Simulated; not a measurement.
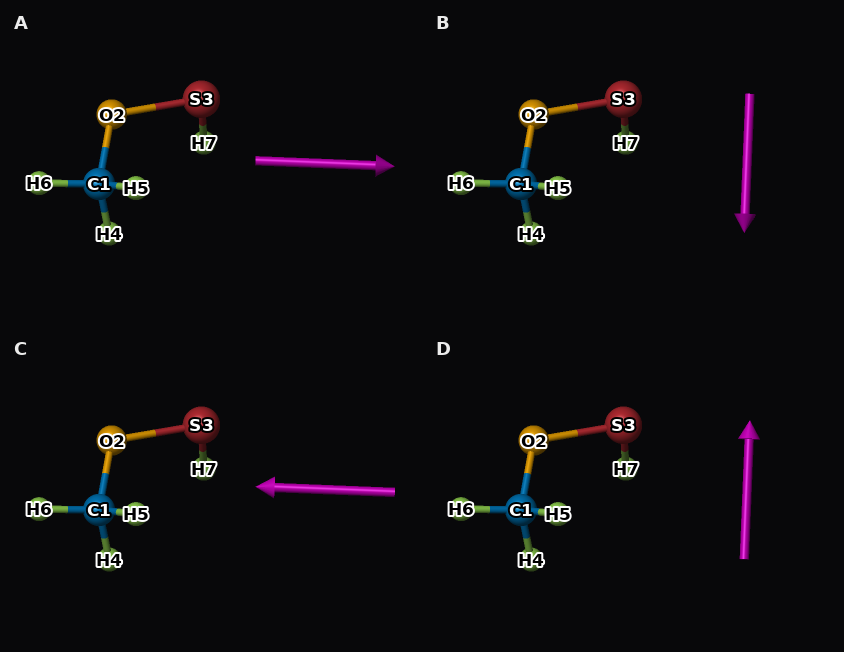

The same molecule four times, each with an arrow. The geometry was computed by an optimisation with PBE0-D4/def2-TZVP. No frequency run is at hand to confirm it as a minimum. Properties computed with RKS PBE0-D4/def2-TZVP.

### Which arrow points along the dipole moment, from the negative to the positive end?

B. The dipole moment is 1.75 D; it points from the side of S3 to the side of H4 (the outermost atoms at the two ends).

Run time: the PBE0-D4/def2-TZVP run behind this (7 atoms in its input) took 14 s (wall time) on 2 threads of Arm Neoverse V1. The host was shared, and the program was a development build.
